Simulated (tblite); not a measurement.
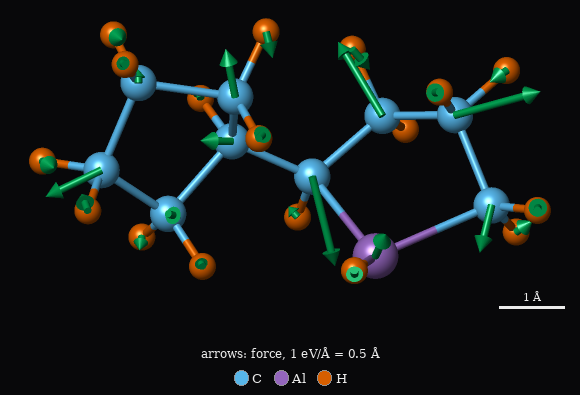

Starting geometry of C₉H₁₇Al with the computed forces as green arrows. A ball-and-stick model, seen at a tilt.

Method: tblite 0.8.0, GFN2-xTB geometry optimisation, gas phase. 

What follows when this structure is relaxed?

It isn't relaxed: the largest force vector, on a C atom, is 3.16 eV/Å. The final displacements have little in common with the starting forces (cosine between the two patterns 0.14). The energy falls by 25.5 kcal/mol in 133 geometry steps. An H atom moves most after the best rigid fit: 1.17 Å. By element the largest moves are H 1.17 Å, C 0.57 Å, Al 0.08 Å. Near-neighbour distances that change, for instance: C–C 1.453 → 1.533 Å, Al–H 1.621 → 1.543 Å, C–C 1.485 → 1.546 Å, C–H 1.133 → 1.095 Å. Bond angles that change, for instance: C–Al–H 118.3° → 133.4°, Al–C–H 104.7° → 119.3°, Al–C–H 110.4° → 121.8°. Among other motions, torsion angles change about C–C by about 20°. The run took 2.9 s on 1 thread of Arm Neoverse N1 (shared host).
